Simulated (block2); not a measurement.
# [SiH3]+ (SMILES [SiH3+]): DMRG/STO-3G

What is the vertical ionisation energy of [SiH3]+ at DMRG/STO-3G? 

The results are computed with block2 0.5.4.

5 further runs of the same task are left out: 5 set aside as unsound or not needed.

### 1 The structure to begin with

[SiH3]+ has 4 atoms, charge +1, and is taken as a singlet. SMILES: `[SiH3+]`. Geometry: relaxed at PBE0-D4/def2-TZVP.

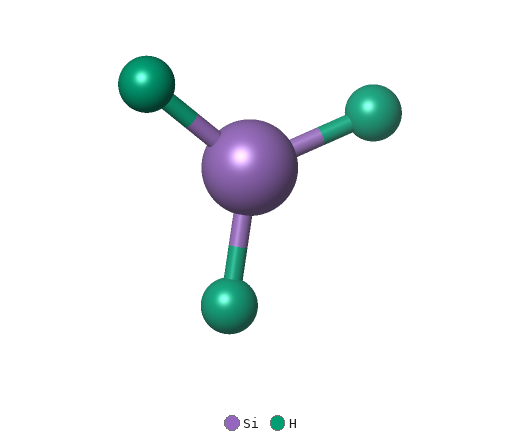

The structure, seen from a chosen angle (silicon purple, hydrogen teal).

### 2 A single-point energy at DMRG/STO-3G

Contents of run_dmrg.py:

```python
import numpy as np
from pyscf import cc, dft, gto, mcscf, mp, scf
from pyblock2._pyscf.ao2mo import integrals as itg
from pyblock2.driver.core import DMRGDriver, SymmetryTypes

geom = """
Si
H 1 1.471994
H 1 1.472003 2 119.9971
H 1 1.472009 2 120.00442 3 -179.9997
"""
mol = gto.M(
    atom=geom,
    basis="sto-3g",
    charge=1,
    spin=0,
    verbose=4,
    max_memory=2000,
)
print("nao                            = %d" % (mol.nao))
mf = scf.RHF(mol)
mf.conv_tol = 1e-10
mf.max_cycle = 200
mf.kernel()
if not mf.converged:
    mf = mf.newton().run(mf.mo_coeff, mf.mo_occ)
print("E(HF)                          = %.10f" % (mf.e_tot))
ref = mf
pt = mp.MP2(ref, frozen=5).run()
mycc = cc.CCSD(ref, frozen=5)
mycc.max_cycle = 150
mycc.kernel()
print(f"E(MP2)                         = {pt.e_tot:.10f}")
if mycc.converged:
    print("CCSD total energy              = %.10f" % (mycc.e_tot))
    print(f"CCSD(T) total energy           = {mycc.e_tot + mycc.ccsd_t():.10f}")
    print(f"T1                             = {mycc.get_t1_diagnostic():.4f}")
ks = dft.RKS(mol, xc="blyp").set(conv_tol=1e-9, verbose=3).run()
if ks.converged:
    print(f"E(BLYP)                        = {ks.e_tot:.8f}")
ks = dft.RKS(mol, xc="wb97x").set(conv_tol=1e-9, verbose=3).run()
if ks.converged:
    print(f"E(wB97X)                       = {ks.e_tot:.8f}")
ks = dft.RKS(mol, xc="bhandhlyp").set(conv_tol=1e-9, verbose=3).run()
if ks.converged:
    print("E(BHLYP)                       = %.8f" % (ks.e_tot))
ks = dft.RKS(mol, xc="r2scan").set(conv_tol=1e-9, verbose=3).run()
if ks.converged:
    print("E(r2SCAN)                      = %.8f" % (ks.e_tot))
occ_no, mo = mcscf.addons.make_natural_orbitals(cc.CCSD(mf, frozen=5).run())
mf.mo_coeff = mo
ncas, n_elec, spin, ecore, h1e, g2e, orb_sym = itg.get_rhf_integrals(mf, ncore=5, ncas=7, pg_symm=False, g2e_symm=1)
driver = DMRGDriver(scratch="./tmp", symm_type=SymmetryTypes.SU2, stack_mem=1500 << 20, n_threads=1)
idx = driver.orbital_reordering(h1e, g2e, method="fiedler")
print("orbital order:", idx.tolist())
h1e = h1e[np.ix_(idx, idx)]
g2e = g2e[np.ix_(idx, idx, idx, idx)]
orb_sym = np.array(orb_sym)[idx]
driver.initialize_system(n_sites=ncas, n_elec=n_elec, spin=spin, orb_sym=orb_sym)
mpo = driver.get_qc_mpo(h1e=h1e, g2e=g2e, ecore=ecore, iprint=1)
occs = np.array([1.7] * 3 + [0.3] * 4)[idx]
ket = driver.get_random_mps(tag="GS", bond_dim=50, nroots=1, occs=occs)
bond_dims = [50] * 4 + [75] * 2 + [100] * 3
noises = [0.0001] * 4 + [0.0001] * 2 + [1e-05] * 3 + [0]
thrds = [1e-07] * 9
e = driver.dmrg(mpo, ket, n_sweeps=15, tol=1e-07, bond_dims=bond_dims, noises=noises, thrds=thrds, iprint=2)
ms, dws, es = driver.get_dmrg_results()
print("discarded weight               = %.3e" % (dws[-1]))
print(f"total energy                   = {e:.10f}")
dm1 = driver.get_1pdm(ket)
print("natural occupations            =", np.round(np.linalg.eigvalsh(dm1)[::-1], 5).tolist())
c_act = mf.mo_coeff[:, 5:12][:, idx]
dm_ao = c_act @ dm1 @ c_act.T + 2 * mf.mo_coeff[:, :5] @ mf.mo_coeff[:, :5].T
print("dipole / D                     =", np.round(scf.hf.dip_moment(mol, dm_ao, verbose=0), 4).tolist())
print("largest bipartite entropy      = %.4f" % (max(driver.get_bipartite_entanglement(ket))))
ci = mcscf.CASCI(mf, 7, (3, 3))
ci.fix_spin_(ss=0)
ci.fcisolver.conv_tol = 1e-10
ci.fcisolver.max_cycle = 200
ci.kernel()
print("E(FCI)                         = %.10f" % (ci.e_tot))
```

Launch:

```bash
$ python run_dmrg.py
```

The program printed:

```text
[INPUT] verbose = 4
[INPUT] num. atoms = 4
[INPUT] num. electrons = 16
[INPUT] charge = 1
[INPUT] spin (= nelec alpha-beta = 2S) = 0
[INPUT] symmetry False subgroup None
[INPUT] Mole.unit = angstrom
[INPUT] Symbol           X                Y                Z      unit          X                Y                Z       unit  Magmom
[INPUT]  1 Si     0.000000000000   0.000000000000   0.000000000000 AA    0.000000000000   0.000000000000   0.000000000000 Bohr   0.0
[INPUT]  2 H      1.471994000000   0.000000000000   0.000000000000 AA    2.781665517003   0.000000000000   0.000000000000 Bohr   0.0
[INPUT]  3 H     -0.735936976036   0.000000000000   1.274829243197 AA   -1.390719329649   0.000000000000   2.409078125230 Bohr   0.0
[INPUT]  4 H     -0.736102840194  -0.000006674525  -1.274740406787 AA   -1.391032767482  -0.000012613025  -2.408910248743 Bohr   0.0

[... 76 lines left out ...]
CCSD converged
[... 110 lines left out ...]
 --> Site =    3-   4 .. Mmps =   50 Ndav =   5 E =   -287.1260958510 Error = 4.10e-10 FLOPS = 1.62e+09 Tdav = 0.00 T = 0.01
[... 31 lines left out ...]
 --> Site =    5-   6 .. Mmps =   18 Ndav =   1 E =   -287.1428123937 Error = 1.32e-20 FLOPS = 4.69e+08 Tdav = 0.00 T = 0.00
[... 40 lines left out ...]
 <-- Site =    4-   5 .. Mmps =   10 Ndav =   1 E =   -287.1428123936 Error = 0.00e+00 FLOPS = 7.20e+08 Tdav = 0.00 T = 0.01
[... 31 lines left out ...]
 <-- Site =    2-   3 .. Mmps =  100 Ndav =   1 E =   -287.1428123936 Error = 3.64e-17 FLOPS = 1.10e+09 Tdav = 0.00 T = 0.01
[... 26 lines left out ...]
 <-- Site =    5-   6 .. Mmps =    3 Ndav =   2 E =   -287.1428124006 Error = 0.00e+00 FLOPS = 1.00e+09 Tdav = 0.00 T = 0.00
 <-- Site =    4-   5 .. Mmps =   10 Ndav =   1 E =   -287.1428124006 Error = 0.00e+00 FLOPS = 1.15e+09 Tdav = 0.00 T = 0.01
 <-- Site =    3-   4 .. Mmps =   35 Ndav =   1 E =   -287.1428124006 Error = 0.00e+00 FLOPS = 1.16e+09 Tdav = 0.00 T = 0.01
 <-- Site =    2-   3 .. Mmps =   45 Ndav =   1 E =   -287.1428124006 Error = 2.80e-20 FLOPS = 1.03e+09 Tdav = 0.00 T = 0.01
 <-- Site =    1-   2 .. Mmps =   14 Ndav =   1 E =   -287.1428124006 Error = 1.19e-20 FLOPS = 8.29e+08 Tdav = 0.00 T = 0.01
 <-- Site =    0-   1 .. Mmps =    6 Ndav =   1 E =   -287.1428124006 Error = 1.42e-27 FLOPS = 4.69e+07 Tdav = 0.00 T = 0.00
[... 8 lines left out ...]
discarded weight               = 2.801e-20
total energy                   = -287.1428124006
natural occupations            = [1.97604, 1.96566, 1.96566, 0.03963, 0.0224, 0.02239, 0.00822]
dipole / D                     = [0.0001, 0.0, -0.0001]
largest bipartite entropy      = 0.2038

******** <class 'pyscf.mcscf.casci.CASCI'> ********
CAS (3e+3e, 7o), ncore = 5, nvir = 0
natorb = False
canonicalization = True
sorting_mo_energy = False
max_memory 2000 MB (current use 290 MB)
******** <class 'pyscf.fci.addons.SpinPenaltyFCISolver'> ********
max. cycles = 200
conv_tol = 1e-10
davidson only = True
linear dependence = 1e-12
level shift = 0.001
max iter space = 12
max_memory 2000 MB
nroots = 1
pspace_size = 400
spin = None
Density matrix diagonal elements [1.97604309 1.96565425 1.96565341 0.03964086 0.02239792 0.02239613
 0.00821432]
CASCI converged
CASCI E = -287.142812404555  E(CI) = -10.0827816941006  S^2 = 0.0000000
E(FCI)                         = -287.1428124046
```

Run time: 3.9 s. Hardware: 1 thread of Intel Xeon Platinum 8488C (Sapphire Rapids), shared host; peak memory 0.27 GiB.

### 3 Doublet [SiH3]2+: the energy at DMRG/STO-3G

Contents of dmrg.py:

```python
import numpy as np
from pyscf import cc, dft, gto, mcscf, mp, scf
from pyblock2._pyscf.ao2mo import integrals as itg
from pyblock2.driver.core import DMRGDriver, SymmetryTypes

mol = gto.M(atom="""
Si
H 1 1.471994
H 1 1.472003 2 119.9971
H 1 1.472009 2 120.00442 3 -179.9997
""", basis="sto-3g", charge=2, spin=1, verbose=3, max_memory=2000)
print("nao                      = %d" % (mol.nao))
mf = scf.ROHF(mol)
mf.conv_tol = 1e-10
mf.max_cycle = 200
mf.kernel()
if not mf.converged:
    mf = mf.newton().run(mf.mo_coeff, mf.mo_occ)
print(f"E(SCF)                   = {mf.e_tot:.10f}")
# MP2, CCSD and CCSD(T) with the same frozen core
ref = scf.UHF(mol).run(mf.make_rdm1(), conv_tol=1e-10)
pt = mp.MP2(ref, frozen=5).run()
mycc = cc.CCSD(ref, frozen=5)
mycc.max_cycle = 150
mycc.kernel()
print("E(MP2)                   = %.10f" % (pt.e_tot))
if mycc.converged:
    print("E(CCSD)                  = %.10f" % (mycc.e_tot))
    print(f"CCSD(T) total energy     = {mycc.e_tot + mycc.ccsd_t():.10f}")
# a few density functionals on the same geometry and basis
ks = dft.UKS(mol, xc="blyp").set(conv_tol=1e-9, verbose=3).run(mf.make_rdm1())
if ks.converged:
    print(f"E(BLYP)                  = {ks.e_tot:.8f}")
ks = dft.UKS(mol, xc="wb97x").set(conv_tol=1e-9, verbose=3).run(mf.make_rdm1())
if ks.converged:
    print("E(wB97X)                 = %.8f" % (ks.e_tot))
ks = dft.UKS(mol, xc="bhandhlyp").set(conv_tol=1e-9, verbose=3).run(mf.make_rdm1())
if ks.converged:
    print("E(BHLYP)                 = %.8f" % (ks.e_tot))
ks = dft.UKS(mol, xc="r2scan").set(conv_tol=1e-9, verbose=3).run(mf.make_rdm1())
if ks.converged:
    print(f"E(r2SCAN)                = {ks.e_tot:.8f}")
# CCSD natural orbitals
occ_no, mo = mcscf.addons.make_natural_orbitals(cc.CCSD(mf.to_uhf(), frozen=5).run())
mf.mo_coeff = mo
ncas, n_elec, spin, ecore, h1e, g2e, orb_sym = itg.get_rhf_integrals(mf, ncore=5, ncas=7, pg_symm=False, g2e_symm=1)
driver = DMRGDriver(scratch="./tmp", symm_type=SymmetryTypes.SU2, stack_mem=1500 << 20, n_threads=1)
# orbital ordering
idx = driver.orbital_reordering(h1e, g2e, method="fiedler")
print("orbital order:", idx.tolist())
h1e = h1e[np.ix_(idx, idx)]
g2e = g2e[np.ix_(idx, idx, idx, idx)]
orb_sym = np.array(orb_sym)[idx]
driver.initialize_system(n_sites=ncas, n_elec=n_elec, spin=spin, orb_sym=orb_sym)
mpo = driver.get_qc_mpo(h1e=h1e, g2e=g2e, ecore=ecore, iprint=1)
occs = np.array([1.8] * 2 + [1.0] * 1 + [0.2] * 4)[idx]
ket = driver.get_random_mps(tag="GS", bond_dim=50, nroots=1, occs=occs)
bond_dims = [50] * 2 + [75] * 4 + [100] * 3
noises = [0.0001] * 2 + [0.0001] * 4 + [1e-05] * 3 + [0]
thrds = [1e-07] * 9
e = driver.dmrg(mpo, ket, n_sweeps=15, tol=1e-06, bond_dims=bond_dims, noises=noises, thrds=thrds, iprint=1)
ms, dws, es = driver.get_dmrg_results()
print("discarded weight         = %.3e" % (dws[-1]))
print("E(final)                 = %.10f" % (e))
dm1 = driver.get_1pdm(ket)
print("natural occupations      =", np.round(np.linalg.eigvalsh(dm1)[::-1], 5).tolist())
c_act = mf.mo_coeff[:, 5:12][:, idx]
dm_ao = c_act @ dm1 @ c_act.T + 2 * mf.mo_coeff[:, :5] @ mf.mo_coeff[:, :5].T
print("dipole moment (debye)    =", np.round(scf.hf.dip_moment(mol, dm_ao, verbose=0), 4).tolist())
print("largest bipartite entropy = %.4f" % (max(driver.get_bipartite_entanglement(ket))))
# FCI check
ci = mcscf.CASCI(mf, 7, (3, 2))
ci.fix_spin_(ss=0.75)
ci.fcisolver.conv_tol = 1e-10
ci.fcisolver.max_cycle = 200
ci.kernel()
print(f"exact diagonalisation    = {ci.e_tot:.10f}")
```

Launch:

```bash
$ python dmrg.py
```

The program printed:

```text
nao                      = 12
converged SCF energy = -286.352352143171
E(SCF)                   = -286.3523521432
converged SCF energy = -286.35628201157  <S^2> = 0.76663055  2S+1 = 2.016562
E(UMP2) = -286.386406514002  E_corr = -0.0301245024315748
E(SCS-UMP2) = -286.391778102001  E_corr = -0.0354960904306473
E(UCCSD) = -286.4048478827019  E_corr = -0.04856587113173893
E(MP2)                   = -286.3864065140
E(CCSD)                  = -286.4048478827
UCCSD(T) correction = -0.000545887292170259
CCSD(T) total energy     = -286.4053937700

WARN: HOMO -0.91511840078718 >= LUMO -0.914136313626581

WARN: HOMO -0.913368262964687 >= LUMO -0.913335104197425

SCF not converged.
SCF energy = -286.822717828156 after 50 cycles  <S^2> = 0.754626  2S+1 = 2.0046207
converged SCF energy = -286.853308003222  <S^2> = 0.75583766  2S+1 = 2.0058292
[... 1 line left out ...]
converged SCF energy = -286.873355808338  <S^2> = 0.75935034  2S+1 = 2.0093286
[... 1 line left out ...]
converged SCF energy = -286.839176778125  <S^2> = 0.75671287  2S+1 = 2.0067016
[... 3 lines left out ...]
integral symmetrize error =  0.0
integral cutoff error =  0.0
[... 33 lines left out ...]
Sweep =    6 | Direction =  forward | Bond dimension =  100 | Noise =  1.00e-05 | Dav threshold =  1.00e-07
Time elapsed =      0.314 | E =    -286.4057781800 | DE = 5.81e-12 | DW = 2.19066e-16

Sweep =    7 | Direction = backward | Bond dimension =  100 | Noise =  1.00e-05 | Dav threshold =  1.00e-07
Time elapsed =      0.368 | E =    -286.4057781800 | DE = -3.55e-15 | DW = 1.05414e-14

Sweep =    8 | Direction =  forward | Bond dimension =  100 | Noise =  1.00e-05 | Dav threshold =  1.00e-07
Time elapsed =      0.422 | E =    -286.4057781800 | DE = 1.78e-15 | DW = 1.74676e-16

Sweep =    9 | Direction = backward | Bond dimension =  100 | Noise =  0.00e+00 | Dav threshold =  1.00e-07
Time elapsed =      0.463 | E =    -286.4057781800 | DE = -3.55e-15 | DW = 2.16234e-20

discarded weight         = 2.162e-20
E(final)                 = -286.4057781800
natural occupations      = [1.96369, 1.94106, 1.01, 0.04187, 0.0235, 0.01035, 0.00952]
dipole moment (debye)    = [-0.5175, 0.0001, 0.9629]
largest bipartite entropy = 0.2627
CASCI E = -286.405778213329  E(CI) = -9.34453047268619  S^2 = 0.7500000
exact diagonalisation    = -286.4057782133
```

It took 8.4 s on 1 thread of Intel Xeon Platinum 8488C (Sapphire Rapids), shared host; peak memory 0.26 GiB.

### 4 What came out

At DMRG/STO-3G, 5 core orbitals frozen:

| quantity | value |
| --- | --- |
| run 1, DMRG/STO-3G: total energy | -287.14281 Eh |
| run 1, DMRG/STO-3G: T1 diagnostic of the CCSD step | 0.003 |
| doublet [SiH3]2+: total energy | -286.40578 Eh |
| vertical ionisation energy (to the doublet dication) | 20.056 eV |

In words: Removing an electron at fixed nuclei costs 20.06 eV (462 kcal/mol). In a minimal basis such a difference can be off by several eV, whatever the method.
